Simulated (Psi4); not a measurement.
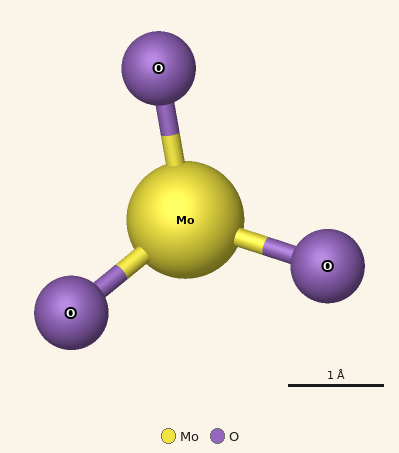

Figure 1. The starting structure (ball-and-stick view, seen on its broad side). Sticks mark near contacts. Bond lengths as drawn: Mo–O 1.66 Å.

MoO3: molecular dynamics (part 1 of 2)

System: MoO3, SMILES [O]=[Mo](=[O])=[O].
Method: BP86/STO-3G, RKS (Psi4 1.11).

The geometry comes from this level: GFN2-xTB.

## Input file (moo3_ase.py)
```python
import numpy as np
from ase.calculators.psi4 import Psi4
from ase.io import read
from ase import units
from ase.md.velocitydistribution import MaxwellBoltzmannDistribution, Stationary
from ase.md.verlet import VelocityVerlet

atoms = read('moo3.xyz')
calc = Psi4(atoms=atoms, method='bp86', basis='STO-3G', memory='1600MB', num_threads=1, charge=0, multiplicity=1, label='moo3', reference='rks')
calc.psi4.set_options({'scf_type': 'pk'})
atoms.calc = calc

MaxwellBoltzmannDistribution(atoms, temperature_K=600.0, rng=np.random.default_rng(646))
Stationary(atoms)
dyn = VelocityVerlet(atoms, 0.25 * units.fs)
def show():
    ep, ek = atoms.get_potential_energy(), atoms.get_kinetic_energy()
    print(f'step {dyn.nsteps:3d}  Epot {ep:14.6f}  Ekin {ek:9.6f}  Etot {ep + ek:14.6f} eV  T {atoms.get_temperature():7.1f} K')
dyn.attach(show)
dyn.run(25)
```

## File moo3.xyz
```
4
MoO3
Mo    -0.003380     0.002270     0.365370
O      1.584390    -0.027100    -0.106970
O     -0.767660     1.383530    -0.137500
O     -0.813340    -1.358700    -0.120900
```

Run as:
```bash
python moo3_ase.py
```

## The program's output
```
gradient() will perform analytic gradient computation.

   => Loading Basis Set <=

    Name: STO-3G
    Role: ORBITAL
    Keyword: BASIS

         ---------------------------------------------------------
                                   SCF
                              RKS Reference
                        1 Threads,   1525 MiB Core
         ---------------------------------------------------------

  ==> Geometry <==

    Molecular point group: c1
    Full point group: C1

    Geometry (in Angstrom), charge = 0, multiplicity = 1:

       Center              X                  Y                   Z               Mass
    ------------   -----------------  -----------------  -----------------  -----------------
         MO          -0.005656729716    -0.003115558612     0.160800377429    97.905404820000
         O            1.614677808762    -0.027975507131    -0.338231689431    15.994914619570
         O           -0.792717598910     1.397096168255    -0.345244878143    15.994914619570
         O           -0.787335178962    -1.350050223151    -0.300787895339    15.994914619570

  Running in c1 symmetry.

  Rotational constants: A =      0.25096  B =      0.23986  C =      0.13808 [cm^-1]
  Rotational constants: A =   7523.55637  B =   7190.70587  C =   4139.38932 [MHz]
  Nuclear repulsion =  356.688037570916606

  Charge       = 0
  Multiplicity = 1
  Electrons    = 66
  Nalpha       = 33
  Nbeta        = 33

  ==> Algorithm <==

  SCF Algorithm Type is PK.
  DIIS enabled.
  MOM disabled.
  Fractional occupation disabled.
  Guess Type is SAD.
  Energy threshold   = 1.00e-08
  Density threshold  = 1.00e-08
  Integral threshold = 1.00e-12

  ==> Primary Basis <==

  Basis Set: STO-3G
    Blend: STO-3G
    Number of shells: 20
    Number of basis functions: 42
    Number of Cartesian functions: 44
    Spherical Harmonics?: true
    Max angular momentum: 2

  ==> DFT Potential <==

   => LibXC <=

    Version 7.1.2

   => Composite Functional: BP86 <=

    BP86 GGA Exchange-Correlation Functional

    Deriv               =              1
    GGA                 =           TRUE
    Meta                =          FALSE

    Exchange Hybrid     =          FALSE
    MP2 Hybrid          =          FALSE

   => Exchange Functionals <=

    1.0000     XC_GGA_X_B88

   => Correlation Functionals <=

    1.0000     XC_GGA_C_P86

   => LibXC Density Thresholds  <==

    XC_GGA_C_P86:  1.00E-15
    XC_GGA_X_B88:  1.00E-15

   => Molecular Quadrature <=

    Radial Scheme          =       TREUTLER
    Pruning Scheme         =           NONE
    Nuclear Scheme         =       TREUTLER

    Blocking Scheme        =         OCTREE
    BS radius alpha        =              1
    Pruning alpha          =              1
    Radial Points          =             75
    Spherical Points       =            302
    Total Points           =          84299
    Total Blocks           =            696
    Max Points             =            256
    Max Functions          =             40
    Weights Tolerance      =       1.00E-15

  ==> Integral Setup <==

  Using in-core PK algorithm.
   Calculation information:
      Number of atoms:                   4
      Number of AO shells:              20
      Number of primitives:             60
      Number of atomic orbitals:        44
      Number of basis functions:        42

      Integral cutoff                 1.00e-12
      Number of threads:                 1

  Performing in-core PK
  Using 816312 doubles for integral storage.
  We computed 18539 shell quartets total.
  Whereas there are 22155 unique shell quartets.

  ==> DiskJK: Disk-Based J/K Matrices <==

    J tasked:                  Yes
    K tasked:                   No
    wK tasked:                  No
    Memory [MiB]:             1072
    Schwarz Cutoff:          1E-12

  Cached 100.0% of DFT collocation blocks in 0.070 [GiB].

  Minimum eigenvalue in the overlap matrix is 2.4926093535E-01.
  Reciprocal condition number of the overlap matrix is 1.2510802807E-01.
    Using symmetric orthogonalization.

  ==> Pre-Iterations <==

  SCF Guess: Superposition of Atomic Densities via on-the-fly atomic UHF (no occupation information).

   -------------------------
    Irrep   Nso     Nmo
   -------------------------
     A         42      42
   -------------------------
    Total      42      42
   -------------------------

  ==> Iterations <==

                        Total Energy        Delta E     RMS |[F,P]|

   @RKS iter SAD: -4159.34931470750871   -4.15935e+03   0.00000e+00
   @RKS iter   1: -4160.80031761486407   -1.45100e+00   4.74381e-03 DIIS/ADIIS
   @RKS iter   2: -4159.11659307721857    1.68372e+00   4.09640e-02 DIIS/ADIIS
   @RKS iter   3: -4160.80230895737350   -1.68572e+00   4.93046e-03 DIIS/ADIIS
   @RKS iter   4: -4160.79828894688035    4.02001e-03   4.96437e-03 DIIS/ADIIS
   @RKS iter   5: -4160.82136200149125   -2.30731e-02   1.25460e-03 DIIS/ADIIS
   @RKS iter   6: -4160.82045471898527    9.07283e-04   1.58904e-03 DIIS/ADIIS
   @RKS iter   7: -4160.82289605458936   -2.44134e-03   1.46076e-04 DIIS/ADIIS
   @RKS iter   8: -4160.82291461592922   -1.85613e-05   2.25329e-05 DIIS
   @RKS iter   9: -4160.82291511679796   -5.00869e-07   3.99696e-06 DIIS
   @RKS iter  10: -4160.82291513183100   -1.50330e-08   4.77689e-07 DIIS
   @RKS iter  11: -4160.82291513204200   -2.11003e-10   2.70135e-08 DIIS
   @RKS iter  12: -4160.82291513204655   -4.54747e-12   5.18681e-09 DIIS
  Energy and wave function converged.

  ==> Post-Iterations <==

   Electrons on quadrature grid:
      Ntotal   =   66.0000220319 ; deviation = 2.203e-05

    Orbital Energies [Eh]
    ---------------------

    Doubly Occupied:

       1A   -702.862531     2A    -96.353691     3A    -90.544812
       4A    -90.544406     5A    -90.543203     6A    -18.491435
       7A    -18.465731     8A    -18.462113     9A    -15.981581
      10A    -13.574631    11A    -13.573217    12A    -13.569513
      13A     -7.711638    14A     -7.710506    15A     -7.704211
      16A     -7.703482    17A     -7.703320    18A     -2.162968
      19A     -1.435081    20A     -1.421590    21A     -1.406693
      22A     -0.725080    23A     -0.708030    24A     -0.702970
      25A     -0.247677    26A     -0.243448    27A     -0.225667
      28A     -0.204789    29A     -0.202412    30A     -0.117613
      31A     -0.105549    32A     -0.102444    33A     -0.087739

    Virtual:

      34A     -0.042381    35A      0.071182    36A      0.077223
      37A      0.191440    38A      0.193827    39A      0.206690
      40A      0.350288    41A      0.507810    42A      0.521928

    Final Occupation by Irrep:
              A
    DOCC [    33 ]
    NA   [    33 ]
    NB   [    33 ]

  @RKS Final Energy: -4160.82291513204655

   => Energetics <=

    Nuclear Repulsion Energy =            356.6880375709166060
    One-Electron Energy =               -6468.0921624685115603
    Two-Electron Energy =                2098.4585742021199621
    DFT Exchange-Correlation Energy =    -147.8773644365720088
    Empirical Dispersion Energy =           0.0000000000000000
    VV10 Nonlocal Energy =                  0.0000000000000000
    Total Energy =                      -4160.8229151320465462

Computation Completed

Properties will be evaluated at   0.000000,   0.000000,   0.000000 [a0]

Properties computed using the SCF density matrix

 Multipole Moments:

 ------------------------------------------------------------------------------------
     Multipole            Electronic (a.u.)      Nuclear  (a.u.)        Total (a.u.)
 ------------------------------------------------------------------------------------

 L = 1.  Multiply by 2.5417464519 to convert [e a0] to [Debye]
 Dipole X            :         -0.1443683            0.0744885           -0.0698798
 Dipole Y            :         -0.1097407            0.0410260           -0.0687147
 Dipole Z            :          3.5106821           -2.1174378            1.3932443
 Magnitude           :                                                    1.3966870

 ------------------------------------------------------------------------------------

	total time  =          3 seconds =       0.05 minutes

         ------------------------------------------------------------
                                   SCF GRAD
         ------------------------------------------------------------

  ==> Geometry <==

    Molecular point group: c1
    Full point group: C1

    Geometry (in Angstrom), charge = 0, multiplicity = 1:

       Center              X                  Y                   Z               Mass
    ------------   -----------------  -----------------  -----------------  -----------------
         MO          -0.005656729716    -0.003115558612     0.160800377429    97.905404820000
         O            1.614677808762    -0.027975507131    -0.338231689431    15.994914619570
         O           -0.792717598910     1.397096168255    -0.345244878143    15.994914619570
         O           -0.787335178962    -1.350050223151    -0.300787895339    15.994914619570

  Nuclear repulsion =  356.688037570916606

  ==> Basis Set <==

  Basis Set: STO-3G
    Blend: STO-3G
    Number of shells: 20
    Number of basis functions: 42
    Number of Cartesian functions: 44
    Spherical Harmonics?: true
    Max angular momentum: 2

  ==> DirectJKGrad: Integral-Direct SCF Gradients <==

    Gradient:                    1
    J tasked:                  Yes
    K tasked:                   No
    wK tasked:                  No
    Integrals threads:           1
    Schwarz Cutoff:          1E-12

  ==> DFT Potential <==

   => LibXC <=

    Version 7.1.2

   => Composite Functional: BP86 <=

    BP86 GGA Exchange-Correlation Functional

    Deriv               =              1
    GGA                 =           TRUE
    Meta                =          FALSE

    Exchange Hybrid     =          FALSE
    MP2 Hybrid          =          FALSE

   => Exchange Functionals <=

    1.0000     XC_GGA_X_B88

   => Correlation Functionals <=

    1.0000     XC_GGA_C_P86

   => LibXC Density Thresholds  <==

    XC_GGA_C_P86:  1.00E-15
    XC_GGA_X_B88:  1.00E-15

   => Molecular Quadrature <=

    Radial Scheme          =       TREUTLER
    Pruning Scheme         =           NONE
    Nuclear Scheme         =       TREUTLER

    Blocking Scheme        =         OCTREE
    BS radius alpha        =              1
    Pruning alpha          =              1
    Radial Points          =             75
    Spherical Points       =            302
    Total Points           =          84299
    Total Blocks           =            696
    Max Points             =            256
    Max Functions          =             40
    Weights Tolerance      =       1.00E-15

  -Total Gradient:
     Atom            X                  Y                   Z
    ------   -----------------  -----------------  -----------------
       1       -0.056495023684    -0.070094558507    -0.041599092089
       2       -0.001503120912     0.000812931853     0.002396732496
       3        0.009622896538    -0.011961205052     0.007781267716
       4        0.048987430264     0.080692682730     0.031382085949

	total time  =          1 seconds =       0.02 minutes
```

## Standard output
```
step   0  Epot -113221.782635  Ekin  0.177531  Etot -113221.605104 eV  T   343.4 K
step   1  Epot -113221.775273  Ekin  0.168845  Etot -113221.606428 eV  T   326.6 K
step   2  Epot -113221.766581  Ekin  0.160203  Etot -113221.606378 eV  T   309.8 K
step   3  Epot -113221.757999  Ekin  0.151663  Etot -113221.606336 eV  T   293.3 K
step   4  Epot -113221.749621  Ekin  0.143329  Etot -113221.606291 eV  T   277.2 K
step   5  Epot -113221.741557  Ekin  0.135306  Etot -113221.606251 eV  T   261.7 K
step   6  Epot -113221.733922  Ekin  0.127698  Etot -113221.606224 eV  T   247.0 K
step   7  Epot -113221.726800  Ekin  0.120610  Etot -113221.606190 eV  T   233.3 K
step   8  Epot -113221.720309  Ekin  0.114144  Etot -113221.606164 eV  T   220.8 K
step   9  Epot -113221.714534  Ekin  0.108398  Etot -113221.606136 eV  T   209.7 K
step  10  Epot -113221.709572  Ekin  0.103464  Etot -113221.606108 eV  T   200.1 K
step  11  Epot -113221.705509  Ekin  0.099426  Etot -113221.606083 eV  T   192.3 K
step  12  Epot -113221.702417  Ekin  0.096359  Etot -113221.606058 eV  T   186.4 K
step  13  Epot -113221.700366  Ekin  0.094326  Etot -113221.606041 eV  T   182.4 K
step  14  Epot -113221.699395  Ekin  0.093376  Etot -113221.606019 eV  T   180.6 K
step  15  Epot -113221.699554  Ekin  0.093545  Etot -113221.606009 eV  T   180.9 K
step  16  Epot -113221.700850  Ekin  0.094852  Etot -113221.605998 eV  T   183.5 K
step  17  Epot -113221.703289  Ekin  0.097299  Etot -113221.605989 eV  T   188.2 K
```

The Psi4 run behind this (4 atoms in its input) took 1.8 min of wall time on one thread of AMD EPYC 7R43 (Zen 3). The host was shared with other jobs, which can slow a run.
